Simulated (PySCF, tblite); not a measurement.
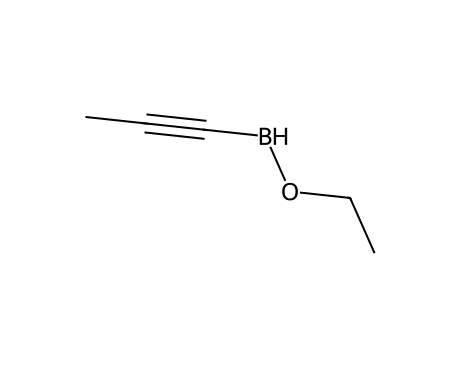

> Give its SMILES.

CC#CBOCC

> What is the molecular formula?

C5H9BO.

> An optimisation with GFN2-xTB gave a structure of which point group?

C1. Other conformers may differ.

The parts below concern this one geometry. Atoms keep their numbers from picture to picture. Computed geometry: GFN2-xTB optimisation. A GFN2-xTB frequency run at this geometry shows a minimum.

Shape

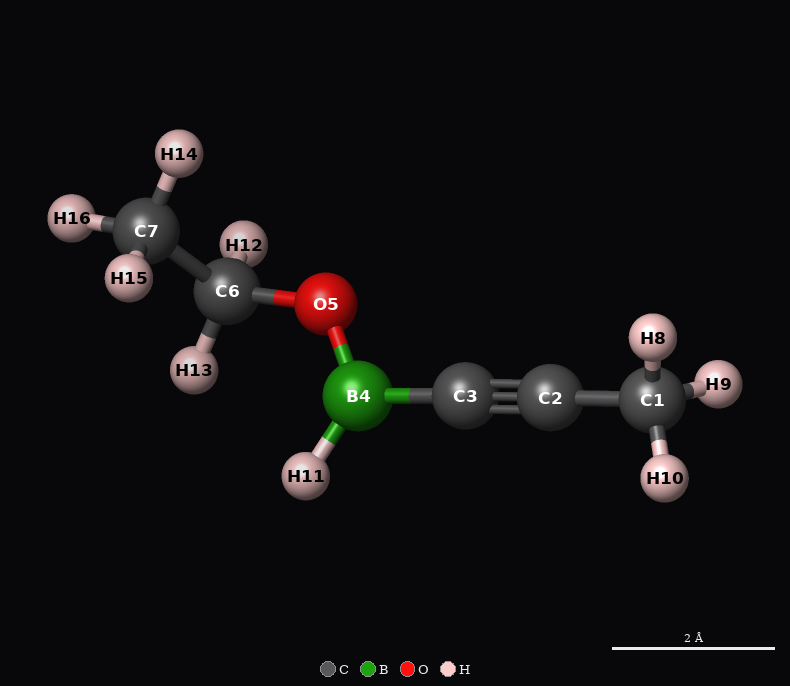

Atoms carry their numbers in the input. A GFN2-xTB frequency run at this geometry shows a minimum.

> Describe the coordination of atom 1.

C1 has 4 neighbours (C2 at 1.45, H8 at 1.09, H9 at 1.09, H10 at 1.09 Å); the arrangement is tetrahedral.

> How are the neighbours of atom 4 arranged?

B4 has 3 neighbours (C3 at 1.52, O5 at 1.33, H11 at 1.19 Å); the arrangement is trigonal planar.

> Describe the coordination of atom 2.

C2 has 2 neighbours (C1 at 1.45, C3 at 1.21 Å); the arrangement is linear.

> Describe the coordination of atom 3.

C3 has 2 neighbours (C2 at 1.21, B4 at 1.52 Å); the arrangement is linear.

> What is the dihedral angle B4–O5–C6–C7?

103° in size, that is anticlinal.

Dipole moment

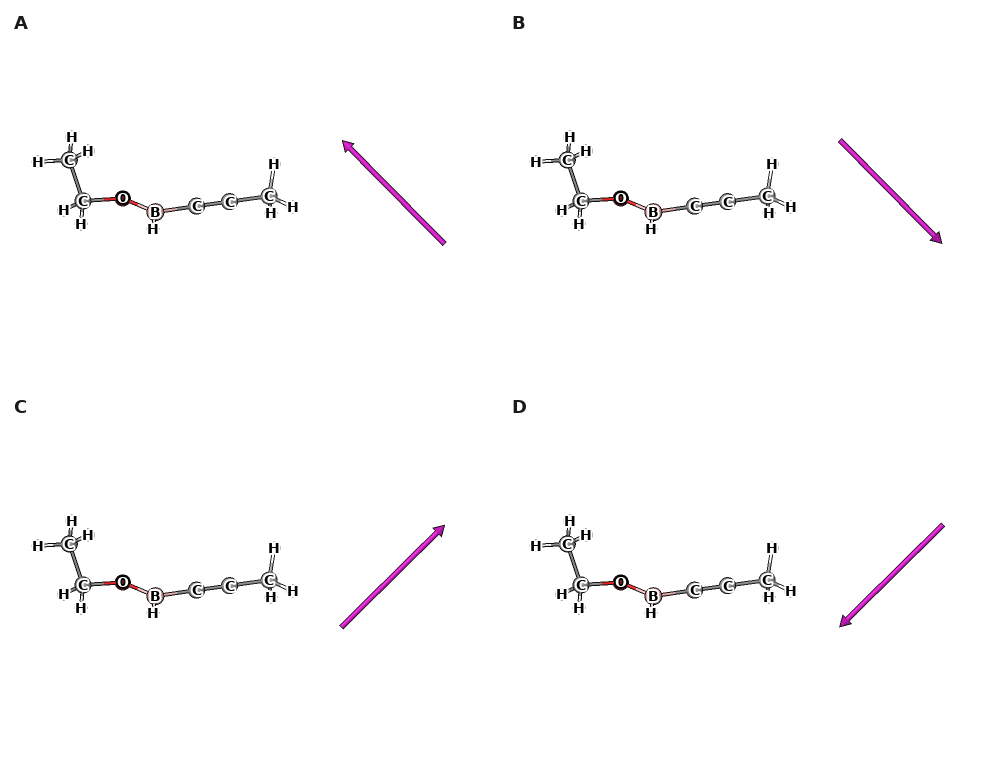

The same molecule four times, each with an arrow. A GFN2-xTB frequency run at this geometry shows a minimum. Method: PBE0/pcSseg-1, gas phase (PySCF 2.14.0).

> Which arrow points along the dipole moment, from the negative to the positive end?

A. The dipole moment is 0.33 D.

Polarisability

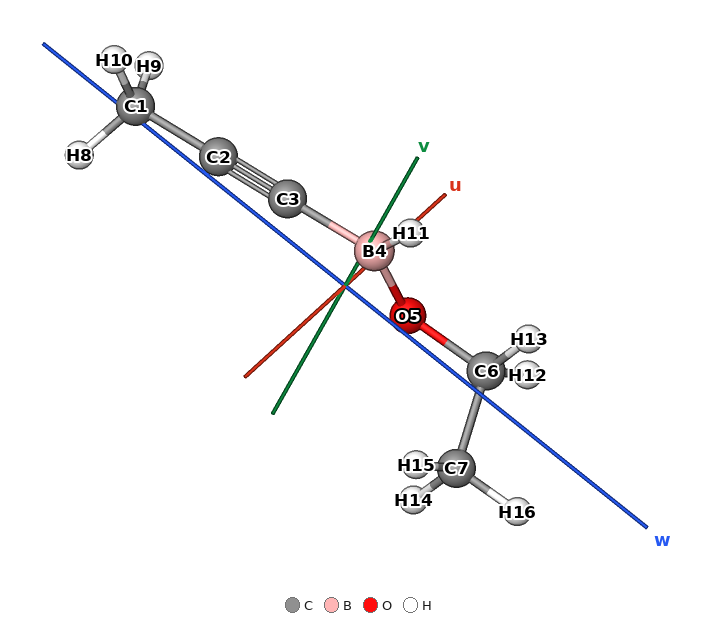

The lines u, v and w are the principal axes of the static dipole polarisability. A GFN2-xTB frequency run at this geometry shows a minimum. Computed with ωB97X-D/def2-SVPD (PySCF 2.14.0).

> Along which axis is the molecule most polarisable, and along which least?

Most along w (nearly parallel to the O5–C6 bond), least along u.

> Give the three principal values.

u 61.0, v 65.4, w 116.7 bohr³; mean 81.0, anisotropy 53.7 bohr³.

NMR shielding

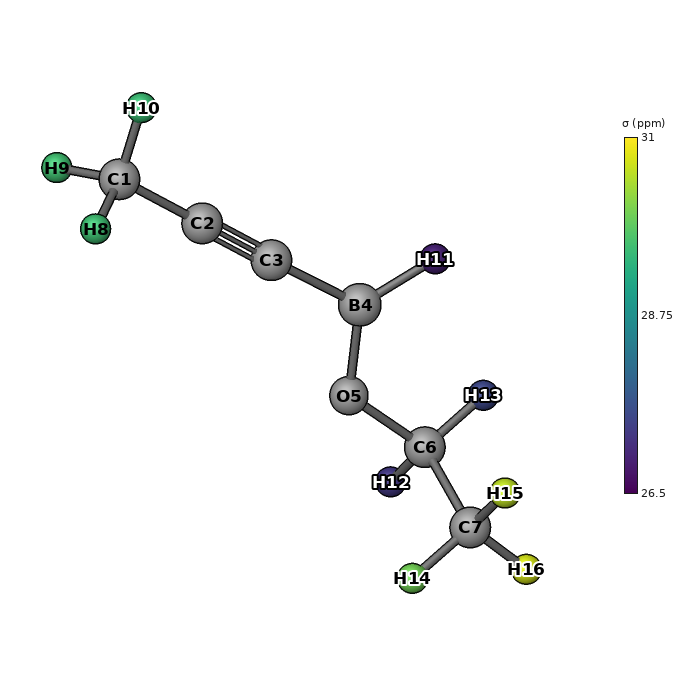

Atoms are coloured by their isotropic NMR shieldings (H only, the others grey). A GFN2-xTB frequency run at this geometry shows a minimum. Method: GIAO PBE0/pcSseg-1 NMR shielding, non-relativistic, gas phase (PySCF 2.14.0).

> Which H atom is the most shielded (lowest chemical shift)?

H16 (30.69 ppm).

> Which H atom is the least shielded (highest chemical shift)?

H11 (26.92 ppm).

> How wide is the range of H shifts?

3.77 ppm.

List the isotropic NMR shieldings of the H atoms.

| atom | σ (ppm) |
| --- | --- |
| H8 | 29.62 |
| H9 | 29.63 |
| H10 | 29.59 |
| H11 | 26.92 |
| H12 | 27.27 |
| H13 | 27.49 |
| H14 | 30.04 |
| H15 | 30.55 |
| H16 | 30.69 |

The geometry is semi-empirical. Around B such bond lengths and angles can be off by a tenth of an ångström or more and by several degrees, and values that hang on the shape move with them.

Wall-clock times with 16 atoms in the input: PBE0/pcSseg-1 NMR shielding in PySCF, 19 s; TDDFT wB97X-D/def2-SVPD in PySCF, 43 s. They ran on one thread of Arm Neoverse V2. The times give a sense of scale, and aren't a controlled comparison. The hosts were shared with other jobs, which can slow a run.
